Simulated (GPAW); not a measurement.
## Property calculation, with input and output: CH$_{4}$NSb

System: CH$_{4}$NSb.
Method: PBE/real-space grid, scalar-relativistic datasets (GPAW 26.7.0).

The geometry comes from this level: GFN2-xTB.

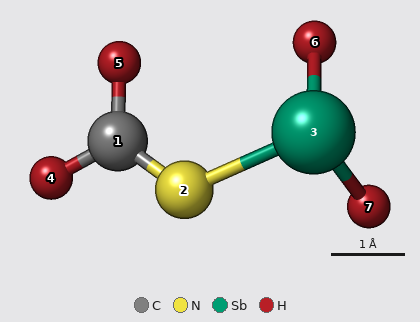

*The structure as given in the input (ball-and-stick view, seen at a tilt; atoms are numbered from 1 in the order of the input). Sticks mark near contacts.*

Key numbers

- outcome: converged
- energy relative to the program's reference atoms: −33.7520 eV
- largest force: 1.485 eV/Å
- HOMO: −5.61 eV
- LUMO: −1.88 eV
- dipole moment: 1.26 D
- hardware: 1 thread of Arm Neoverse V1, 24 GiB of memory available, shared host
- wall time: 23 s
- peak memory: 0.68 GiB

The input (run.py)
```python
import numpy as np
from ase.io import read
from ase.units import Debye
from gpaw import GPAW

# Set up the molecule
mol = read('molecule.xyz')
mol.center(vacuum=4.5)

# Ground state
calculator = GPAW(mode='fd', maxiter=100, h=0.2, xc='PBE', txt='-')
mol.calc = calculator

energy = mol.get_potential_energy()
print(f'Energy: {energy:.5f} eV')
forces = mol.get_forces()
print('Forces (eV/Ang)')
for symbol, f in zip(mol.symbols, forces):
    print(f'{symbol:2} {f[0]:9.4f} {f[1]:9.4f} {f[2]:9.4f}')
dipole = mol.get_dipole_moment() / Debye
print(f'Dipole: {np.linalg.norm(dipole):.3f} D')
homo, lumo = calculator.get_homo_lumo()
print(f'HOMO: {homo:.3f} eV')
print(f'LUMO = {lumo:.3f} eV')
print(f'Gap: {lumo - homo:.3f} eV')
```

File molecule.xyz
```
7

C     -0.983690    -0.434020    -0.698750
N      0.065680    -0.869320    -0.185650
Sb     1.004700     0.005590     1.402830
H     -1.413030    -0.966460    -1.544100
H     -1.531310     0.456950    -0.374830
H      0.504630     1.593200     0.996650
H      2.353020     0.214050     0.403850
```

Launched with:
```bash
python run.py > run.log
```

Output
```
__  _  _
 | _ |_)|_||  |
 |__||  | ||/\| - 26.7.0

units:  Angstrom and eV
cores:  1
OpenMP: False

Versions:
  Python: 3.12.14
  ASE:    3.29.0
  Numpy:  2.5.5
  Scipy:  1.18.1
  Libxc:  7.0.0

        _gpaw.cpython-312-aarch64-linux-gnu.so

Input parameters:
  mode=FD(),
  h=0.2,
  maxiter=100,
  xc=XC(name='PBE')

Diagonalizing LCAO Hamiltonian
Converting LCAO to fd mode
        .-------------------------------.
       /|                               |
      / |                               |
     /  |                               |
    /   |                               |
   /    |                               |
  /     |                               |
 *      |                               |
 |      |                               |
 |      |             Sb                |
 |      |                H              |
 |      |       H                       |
 |      |        C N                    |
 |      |                               |
 |      |      H                        |
 |      .-------------------------------.
 |     /                               /
 |    /                               /
 |   /                               /
 |  /                               /
 | /                               /
 |/                               /
 *-------------------------------*

Atoms  # Å, Bohr magnetons
|   | symbol |        x |        y |        z |    initial magnetic moments |
|---|--------|----------|----------|----------|-----------------------------|
| 0 |      C | 5.047620 | 5.032440 | 5.345350 | ( 0.0000,  0.0000,  0.0000) |
| 1 |      N | 6.096990 | 4.597140 | 5.858450 | ( 0.0000,  0.0000,  0.0000) |
| 2 |     Sb | 7.036010 | 5.472050 | 7.446930 | ( 0.0000,  0.0000,  0.0000) |
| 3 |      H | 4.618280 | 4.500000 | 4.500000 | ( 0.0000,  0.0000,  0.0000) |
| 4 |      H | 4.500000 | 5.923410 | 5.669270 | ( 0.0000,  0.0000,  0.0000) |
| 5 |      H | 6.535940 | 7.059660 | 7.040750 | ( 0.0000,  0.0000,  0.0000) |
| 6 |      H | 8.384330 | 5.680510 | 6.447950 | ( 0.0000,  0.0000,  0.0000) |

Unit cell  # Å
| periodic |         x |         y |         z |   lengths |    angles |
|----------|-----------|-----------|-----------|-----------|-----------|
|       no | 12.884330 |  0.000000 |  0.000000 | 12.884330 | 90.000000 |
|       no |  0.000000 | 11.559660 |  0.000000 | 11.559660 | 90.000000 |
|       no |  0.000000 |  0.000000 | 11.946930 | 11.946930 | 90.000000 |

Number of symmetries: 1
Symmetry operations  # r_c * U_cc + t_c -> r_c
|   | kind |            matrix            |
|---|------|------------------------------|
| 0 |  E   |  1, 0, 0,  0, 1, 0,  0, 0, 1 |

BZ-sampling:
  Number of BZ points: 1
  Number of IBZ points: 1

  Monkhorst-Pack size: [1, 1, 1]
  Monkhorst-Pack shift: [0, 0, 0]

K-points  # in reciprocal-cell coordinates
|   |                                coordinates |     weight |
|---|--------------------------------------------|------------|
| 0 | (  0.00000000,   0.00000000,   0.00000000) | 1.00000000 |

Uniform wave function grid shape: (np.int64(63), np.int64(55), np.int64(59))
Spin-components: 1 (collinear spins)
Bands:           21
Projectors:      28
Spin-degeneracy: 2
Datatype:        float64

  Storage: CPU
  Wave functions: 34_345_080 bytes (34_345_080 per core)

Parallelization:
  kpt:    1
  domain: 1
  band:   1

Density:
  Valence electrons: 28.0
  Components: 1
  Grid points: [64 56 60]
  Charge: 0.0  # |e|

Potential:
  Grid points: [64 56 60]

species:
  C:
    name:    Carbon
    Z:       6.0
    valence: 4
    core:    2
    charge:  0.0  # [|e|]
    file:    C.PBE.gz
    compensation charges:
      type: gauss
      rc: 0.20  # [Å]
      lmax: 2
    cutoffs:
      filter: 1.14  # [Å]
      core: 1.14  # [Å]
    projectors
    | kind |    occ | energy [eV] | rcut [Å] |
    |------|--------|-------------|----------|
    |   2s |  2.000 |     -13.751 |    0.635 |
    |   2p |  2.000 |      -5.284 |    0.635 |
    |    s |        |      13.461 |    0.635 |
    |    p |        |      21.927 |    0.635 |
    |    d |        |       0.000 |    0.635 |

    Using partial waves for C as LCAO basis

  N:
    name:    Nitrogen
    Z:       7.0
    valence: 5
    core:    2
    charge:  0.0  # [|e|]
    file:    N.PBE.gz
    compensation charges:
      type: gauss
      rc: 0.18  # [Å]
      lmax: 2
    cutoffs:
      filter: 1.11  # [Å]
      core: 0.96  # [Å]
    projectors
    | kind |    occ | energy [eV] | rcut [Å] |
    |------|--------|-------------|----------|
    |   2s |  2.000 |     -18.583 |    0.603 |
    |   2p |  3.000 |      -7.089 |    0.529 |
    |    s |        |       8.629 |    0.603 |
    |    p |        |      20.123 |    0.529 |
    |    d |        |       0.000 |    0.577 |

    Using partial waves for N as LCAO basis

  Sb:
    name:    Antimony
    Z:       51.0
    valence: 15
    core:    36
    charge:  0.0  # [|e|]
    file:    Sb.PBE.gz
    compensation charges:
      type: gauss
      rc: 0.36  # [Å]
      lmax: 2
    cutoffs:
      filter: 2.23  # [Å]
      core: 2.23  # [Å]
    projectors
    | kind |    occ | energy [eV] | rcut [Å] |
    |------|--------|-------------|----------|
    |   5s |  2.000 |     -12.815 |    1.154 |
    |   5p |  3.000 |      -4.830 |    1.233 |
    |   4d | 10.000 |     -33.514 |    1.196 |
    |    s |        |      14.396 |    1.154 |
    |    p |        |      22.381 |    1.233 |
    |    d |        |      -6.303 |    1.196 |

    Using partial waves for Sb as LCAO basis

  H:
    name:    Hydrogen
    Z:       1.0
    valence: 1
    core:    0
    charge:  0.0  # [|e|]
    file:    H.PBE.gz
    compensation charges:
      type: gauss
      rc: 0.15  # [Å]
      lmax: 2
    cutoffs:
      filter: 0.85  # [Å]
      core: 0.53  # [Å]
    projectors
    | kind |    occ | energy [eV] | rcut [Å] |
    |------|--------|-------------|----------|
    |   1s |  1.000 |      -6.494 |    0.476 |
    |    s |        |      20.717 |    0.476 |
    |    p |        |       0.000 |    0.476 |

    Using partial waves for H as LCAO basis

Reference energy: -178840.868517  # eV

eigensolver:
  PPCG
  Converge bands: occupied
  niter=2

density mixing:
  MSR1-Mixer
  Pratt-step length: 0.05
  Maximum mixing coefficient: 0.75
  Old densities: 10
  SVD Regularization: 0.005
  Good broyden scale: 1.0
  Trust region scale: 1.0
  Backstep threshold: 4.0
  History deletion threshold: 6.0
  Fourier metric: weight=20.0, sigma=0.015

occupation numbers:
  # Zero width

FastPoissonSolver using
    Stencil: 6*3+1=19 point O(h^6) finite-difference Laplacian
    FFT axes: []
    FST axes: [np.int64(1), np.int64(2), np.int64(0)]

xc functional:
  name: PBE with 2 nearest neighbor stencil
interpolation: tri-quintic # 5. degree polynomial

Initialization done in: 1.668 s

convergence criteria:
- Maximum [total energy] change in last 3 cyles: 0.0005 eV / valence electron
- Maximum integral of absolute [dens]ity change: 0.0001 electrons / valence electron
- Maximum integral of absolute [eigenst]ate change: 4e-08 eV^2 / valence electron
maximum number of iterations: 100

SCF iterations
|iter     |     time |      energy | eigst |  dens |
|---------|----------|-------------|-------|-------|
|iter:   1| 00:00:03 |  -37.118529 | +1.09 |       |
|iter:   2| 00:00:04 |  -36.520172 | -0.22 | -0.81 |
|iter:   3| 00:00:05 |  -33.800473 | +0.25 | -0.84 |
|iter:   4| 00:00:07 |  -33.758943 | -0.61 | -1.46 |
|iter:   5| 00:00:08 |  -33.754646 | -1.54 | -1.83 |
|iter:   6| 00:00:10 |  -33.751695c| -1.96 | -2.18 |
|iter:   7| 00:00:11 |  -33.751945c| -2.89 | -2.55 |
|iter:   8| 00:00:12 |  -33.752034c| -3.73 | -3.03 |
|iter:   9| 00:00:14 |  -33.752037c| -4.52 | -3.72 |
|iter:  10| 00:00:15 |  -33.752039c| -5.06 | -4.09c|
|iter:  11| 00:00:17 |  -33.752039c| -5.76 | -4.71c|
|iter:  12| 00:00:18 |  -33.752040c| -6.20 | -4.98c|
|iter:  13| 00:00:20 |  -33.752040c| -6.86 | -5.35c|
|iter:  14| 00:00:21 |  -33.752040c| -7.31 | -5.72c|
|iter:  15| 00:00:22 |  -33.752040c| -7.58c| -6.13c|

Converged in 15 steps
SCF loop duration: 20.400 s (1.360 s/step)
Energy contributions relative to reference atoms: (reference = -178840.868517)

Energy contributions:
  Kinetic:          36.461777
  Coulomb:         -40.662777
  Zero:              0.852061
  External:          0.000000
  Xc:              -30.403101
  Entropy:           0.000000
  Spinorbit:         0.000000
  ----------------------------
  Free energy:     -33.752040
  Extrapolated:    -33.752040

dipole moment: (-0.167987, 0.176802, 0.098932)  # |e|*Ang

Fermi level: -3.743
Eigenvalues  # (at kpt = [0.000, 0.000, 0.000])
| band index |      eig [eV] | occ [0-2] |
|------------|---------------|-----------|
|          0 |       -33.268 |     2.000 |
|        ... |               |           |
|          6 |       -15.433 |     2.000 |
|          7 |       -13.753 |     2.000 |
|          8 |       -11.351 |     2.000 |
|          9 |       -10.004 |     2.000 |
|         10 |        -8.813 |     2.000 |
|         11 |        -8.087 |     2.000 |
|         12 |        -6.594 |     2.000 |
|         13 |        -5.611 |     2.000 |
|         14 |        -1.876 |     0.000 |
|         15 |        -1.528 |     0.000 |
|         16 |        -0.858 |     0.000 |
|         17 |        -0.404 |     0.000 |
|         18 |         0.248 |     0.000 |
|         19 |         0.626 |     0.000 |
|         20 |         1.370 |     0.000 |

Gap: 3.735 eV
Transition (v -> c):
  (s=0, k=0, n=13, [0.00, 0.00, 0.00]) -> (s=0, k=0, n=14, [0.00, 0.00, 0.00])
No difference between direct/indirect transitions
vacuum-level: 0.000  # V
Energy: -33.75204 eV

Forces  # eV/Ang
|        x |        y |        z |
|----------|----------|----------|
| -0.78297 |  0.38676 | -0.23257 |  # C    0
|  0.80939 | -1.24276 |  0.07390 |  # N    1
|  0.00040 | -0.02853 |  0.46166 |  # Sb   2
| -0.29585 | -0.28398 | -0.44712 |  # H    3
| -0.23026 |  0.42195 |  0.08823 |  # H    4
| -0.12240 |  0.36479 |  0.06155 |  # H    5
|  0.47902 |  0.06421 | -0.12860 |  # H    6

Force computation time: 0.084  # s
Forces (eV/Ang)
C    -0.7830    0.3868   -0.2326
N     0.8094   -1.2428    0.0739
Sb    0.0004   -0.0285    0.4617
H    -0.2959   -0.2840   -0.4471
H    -0.2303    0.4219    0.0882
H    -0.1224    0.3648    0.0616
H     0.4790    0.0642   -0.1286
Dipole: 1.264 D
HOMO: -5.611 eV
LUMO = -1.876 eV
Gap: 3.735 eV
```

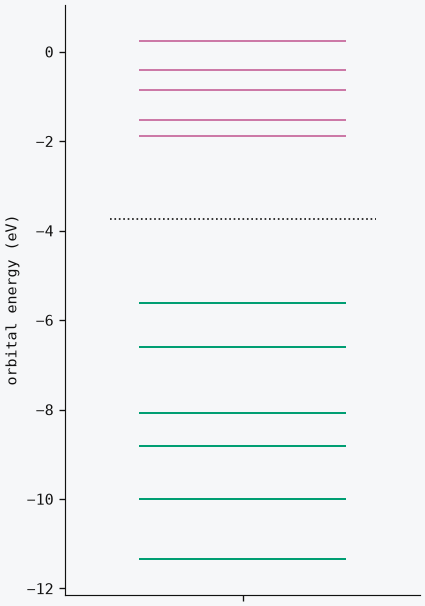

*Orbital energies near the frontier; the dotted line parts filled from empty levels, and levels within 0.02 eV of each other stand side by side.*

Highest filled −5.61 eV, lowest empty −1.88 eV, 3.73 eV apart.
